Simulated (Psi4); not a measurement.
# C2H4Cl2 (1,2-dichloroethane): B2PLYP/3-21G (density fitting, density fitting for correlation, sweep point 2)

Aim: the vertical electron affinity of C2H4Cl2 (1,2-dichloroethane) at B2PLYP/3-21G (density fitting, density fitting for correlation, sweep point 2), from 2 runs. 

The results are computed with Psi4 1.11.

## 1. Starting point

C2H4Cl2 has 8 atoms, charge 0, and is taken as a singlet. As SMILES, `ClCCCl`. The shape is that of a PBE0-D4/def2-TZVP optimisation. This is one conformer, not always the lowest.

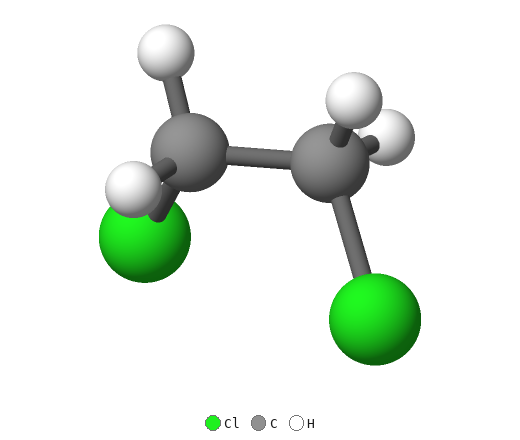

The structure, seen from a chosen angle (chlorine green, carbon grey, hydrogen white).

## 2. A single-point energy at B2PLYP/3-21G (density fitting, density fitting for correlation, sweep point 2)

The input, run.py:

```python
import psi4

psi4.set_memory(1600000000)
psi4.set_num_threads(1)
psi4.set_output_file('c2h4cl2.out', False)

geom = psi4.geometry("""
0 1
Cl    -3.86171203     0.27724172    -0.88675398
C     -0.87479202     1.06219616     0.42707810
C      1.18599212    -0.70214664    -0.41997273
Cl     0.81700419    -3.80010696     0.81709868
H     -0.42739936     2.97760366    -0.19260089
H     -1.07778640     1.04142807     2.47504989
H      3.00375747     0.00336371     0.25152255
H      1.23493602    -0.85959862    -2.47145941
units bohr
symmetry c1
""")

options = {'basis': '3-21G', 'puream': True, 'scf_type': 'df', 'dft_radial_points': 99, 'dft_spherical_points': 590, 'num_frozen_docc': 12}
psi4.set_options(options)

e, wfn = psi4.energy("b2plyp", return_wfn=True)
print('E =', round(e, 9))
```

Launch:

```sh
$ python run.py
```

c2h4cl2.out:

```text
Psi4 1.11 release

   => Loading Basis Set <=

    Name: 3-21G
    Role: ORBITAL
    Keyword: BASIS

         ---------------------------------------------------------
                                   SCF
                              RKS Reference
                        1 Threads,   1525 MiB Core
         ---------------------------------------------------------

  ==> Geometry <==

    Molecular point group: c1
    Full point group: C1

    Geometry (in Bohr), charge = 0, multiplicity = 1:

       Center              X                  Y                   Z               Mass
    ------------   -----------------  -----------------  -----------------  -----------------
         CL          -2.841178640919     1.458047985890    -0.863404756710    34.968852682000
         C            0.145741369081     2.243002425890     0.450427323290    12.000000000000
         C            2.206525509081     0.478659625890    -0.396623506710    12.000000000000
         CL           1.837537579081    -2.619300694110     0.840447903290    34.968852682000
         H            0.593134029081     4.158409925890    -0.169251666710     1.007825032230
         H           -0.057253010919     2.222234335890     2.498399113290     1.007825032230
         H            4.024290859081     1.184169975890     0.274871773290     1.007825032230
         H            2.255469409081     0.321207645890    -2.448110186710     1.007825032230

  Running in c1 symmetry.

  Rotational constants: A =      0.33696  B =      0.07525  C =      0.06538 [cm^-1]
  Rotational constants: A =  10101.94659  B =   2256.00063  C =   1960.18701 [MHz]
  Nuclear repulsion =  203.328104690903416

  Charge       = 0
  Multiplicity = 1
  Electrons    = 50
  Nalpha       = 25
  Nbeta        = 25

  ==> Algorithm <==

  SCF Algorithm Type is DF.
  DIIS enabled.
  MOM disabled.
  Fractional occupation disabled.
  Guess Type is SAD.
  Energy threshold   = 1.00e-06
  Density threshold  = 1.00e-06
  Integral threshold = 1.00e-12

  ==> Primary Basis <==

  Basis Set: 3-21G
    Blend: 3-21G
    Number of shells: 32
    Number of basis functions: 52
    Number of Cartesian functions: 52
    Spherical Harmonics?: true
    Max angular momentum: 1

  ==> DFT Potential <==

   => LibXC <=

    Version 7.1.2

   => Composite Functional: B2PLYP <=

    B2PLYP Double Hybrid Exchange-Correlation Functional

    Deriv               =              1
    GGA                 =           TRUE
    Meta                =          FALSE

    Exchange Hybrid     =           TRUE
    MP2 Hybrid          =           TRUE

   => Exchange Functionals <=

    0.4700     XC_GGA_X_B88

   => Exact (HF) Exchange <=

    0.5300               HF

   => Correlation Functionals <=

    0.7300     XC_GGA_C_LYP

   => MP2 Correlation <=

    0.2700       MP2

   => LibXC Density Thresholds  <==

    XC_GGA_C_LYP:  1.00E-14
    XC_GGA_X_B88:  1.00E-15

   => Molecular Quadrature <=

    Radial Scheme          =       TREUTLER
    Pruning Scheme         =           NONE
    Nuclear Scheme         =       TREUTLER

    Blocking Scheme        =         OCTREE
    BS radius alpha        =              1
    Pruning alpha          =              1
    Radial Points          =             99
    Spherical Points       =            590
    Total Points           =         431760
    Total Blocks           =           3117
    Max Points             =            256
    Max Functions          =             48
    Weights Tolerance      =       1.00E-15

   => Loading Basis Set <=

    Name: (3-21G AUX)
    Role: JKFIT
    Keyword: DF_BASIS_SCF

  ==> Integral Setup <==

  DFHelper Memory: AOs need 0.012 GiB; user supplied 0.616 GiB.
  SCF_SUBTYPE=INCORE selected. In-core MEM_DF algorithm will be used.
  Using in-core AOs.

  ==> MemDFJK: Density-Fitted J/K Matrices <==

    J tasked:                   Yes
    K tasked:                   Yes
    wK tasked:                   No
    Memory [MiB]:               630
    Algorithm:                 Core
    Schwarz Cutoff:           1E-12
    Mask sparsity (%):       3.4763
    Fitting Condition:        1E-10

   => Auxiliary Basis Set <=

  Basis Set: (3-21G AUX)
    Blend: DEF2-UNIVERSAL-JKFIT
    Number of shells: 150
    Number of basis functions: 478
    Number of Cartesian functions: 568
    Spherical Harmonics?: true
    Max angular momentum: 4

  Cached 100.0% of DFT collocation blocks in 0.502 [GiB].

  Minimum eigenvalue in the overlap matrix is 1.7287881431E-02.
  Reciprocal condition number of the overlap matrix is 3.9330053151E-03.
    Using symmetric orthogonalization.

  ==> Pre-Iterations <==

  SCF Guess: Superposition of Atomic Densities via on-the-fly atomic UHF (no occupation information).

   -------------------------
    Irrep   Nso     Nmo
   -------------------------
     A         52      52
   -------------------------
    Total      52      52
   -------------------------

  ==> Iterations <==

                           Total Energy        Delta E     RMS |[F,P]|

   @DF-RKS iter SAD:  -993.33877994645138   -9.93339e+02   0.00000e+00
   @DF-RKS iter   1:  -993.55521873714974   -2.16439e-01   4.50493e-03 ADIIS/DIIS
   @DF-RKS iter   2:  -993.58037107040298   -2.51523e-02   2.29924e-03 ADIIS/DIIS
   @DF-RKS iter   3:  -993.58741143454529   -7.04036e-03   3.09651e-04 ADIIS/DIIS
   @DF-RKS iter   4:  -993.58753526664123   -1.23832e-04   1.60460e-04 ADIIS/DIIS
   @DF-RKS iter   5:  -993.58757249090525   -3.72243e-05   1.19594e-05 DIIS
   @DF-RKS iter   6:  -993.58757279779047   -3.06885e-07   6.70709e-07 DIIS
  Energy and wave function converged.

  ==> Post-Iterations <==

   Electrons on quadrature grid:
      Ntotal   =   49.9999980227 ; deviation = -1.977e-06

    Orbital Energies [Eh]
    ---------------------

    Doubly Occupied:

       1A   -102.188426     2A   -102.188215     3A    -10.649431
       4A    -10.648859     5A     -9.845456     6A     -9.844717
       7A     -7.490130     8A     -7.489911     9A     -7.481149
      10A     -7.480996    11A     -7.480862    12A     -7.480664
      13A     -1.029589    14A     -0.970579    15A     -0.845262
      16A     -0.723833    17A     -0.581876    18A     -0.571111
      19A     -0.521719    20A     -0.468953    21A     -0.456665
      22A     -0.375956    23A     -0.368724    24A     -0.361003
      25A     -0.357859

    Virtual:

      26A      0.086263    27A      0.114377    28A      0.161698
      29A      0.196684    30A      0.220184    31A      0.227347
      32A      0.273863    33A      0.561698    34A      0.612368
      35A      0.643008    36A      0.656264    37A      0.688241
      38A      0.692485    39A      0.696571    40A      0.770387
      41A      0.812130    42A      0.827289    43A      0.845384
      44A      0.926841    45A      0.990537    46A      1.029349
      47A      1.139862    48A      1.141006    49A      1.159429
      50A      1.191968    51A      1.771895    52A      2.092289

    Final Occupation by Irrep:
              A
    DOCC [    25 ]
    NA   [    25 ]
    NB   [    25 ]

  @DF-RKS Final Energy:  -993.58757279779047

   => Energetics <=

    Nuclear Repulsion Energy =            203.3281046909034160
    One-Electron Energy =               -1774.6257853524384700
    Two-Electron Energy =                 610.4901422007650353
    DFT Exchange-Correlation Energy =     -32.7800343370205312
    Empirical Dispersion Energy =           0.0000000000000000
    VV10 Nonlocal Energy =                  0.0000000000000000
    Total Energy =                       -993.5875727977904717

Computation Completed

Properties will be evaluated at   0.000000,   0.000000,   0.000000 [a0]

Properties computed using the SCF density matrix

 Multipole Moments:

 ------------------------------------------------------------------------------------
     Multipole            Electronic (a.u.)      Nuclear  (a.u.)        Total (a.u.)
 ------------------------------------------------------------------------------------

 L = 1.  Multiply by 2.5417464519 to convert [e a0] to [Debye]
 Dipole X            :         -3.0138084            3.8673445            0.8535362
 Dipole Y            :         -3.4871338            4.4746982            0.9875643
 Dipole Z            :         -0.0689375            0.0884654            0.0195279
 Magnitude           :                                                    1.3054457

 ------------------------------------------------------------------------------------

	total time  =         10 seconds =       0.17 minutes

   => Loading Basis Set <=

    Name: (3-21G AUX)
    Role: RIFIT
    Keyword: DF_BASIS_MP2

	 --------------------------------------------------------
	                          DF-MP2
	      2nd-Order Density-Fitted Moller-Plesset Theory
	              RMP2 Wavefunction,   1 Threads

	 --------------------------------------------------------

   => Auxiliary Basis Set <=

  Basis Set: (3-21G AUX)
    Blend: DEF2-SVP-RI
    Number of shells: 96
    Number of basis functions: 276
    Number of Cartesian functions: 316
    Spherical Harmonics?: true
    Max angular momentum: 3

	 --------------------------------------------------------
	                 NBF =    52, NAUX =   276
	 --------------------------------------------------------
	   CLASS    FOCC     OCC    AOCC    AVIR     VIR    FVIR
	   PAIRS      12      25      13      27      27       0
	 --------------------------------------------------------

	-----------------------------------------------------------
	 ==================> DF-MP2 Energies <====================
	-----------------------------------------------------------
	 Reference Energy          =    -993.5875727977904717 [Eh]
	 Singles Energy            =      -0.0000000000000000 [Eh]
	 Same-Spin Energy          =      -0.0745699281421246 [Eh]
	 Opposite-Spin Energy      =      -0.2631839219052341 [Eh]
	 Correlation Energy        =      -0.3377538500473587 [Eh]
	 Total Energy              =    -993.9253266478377782 [Eh]
	-----------------------------------------------------------
	 ================> DF-SCS-MP2 Energies <==================
	-----------------------------------------------------------
	 SCS Same-Spin Scale       =       0.3333333333333333 [-]
	 SCS Opposite-Spin Scale   =       1.2000000000000000 [-]
	 SCS Same-Spin Energy      =      -0.0248566427140415 [Eh]
	 SCS Opposite-Spin Energy  =      -0.3158207062862809 [Eh]
	 SCS Correlation Energy    =      -0.3406773490003224 [Eh]
	 SCS Total Energy          =    -993.9282501467907878 [Eh]
	-----------------------------------------------------------

    B2PLYP Energy Summary
    ---------------------
    DFT Reference Energy                  =  -993.5875727977904717
    Scaled MP2 Correlation                =    -0.0911935395127869
    @Final double-hybrid DFT total energy =  -993.6787663373032728

	total time  =          1 seconds =       0.02 minutes
```

Standard output:

```text
E = -993.678766337
```

It took 13 s on 1 thread of Intel Xeon at 2.70GHz, shared host; peak memory 0.76 GiB.

(Continued in part 2 of 2.)
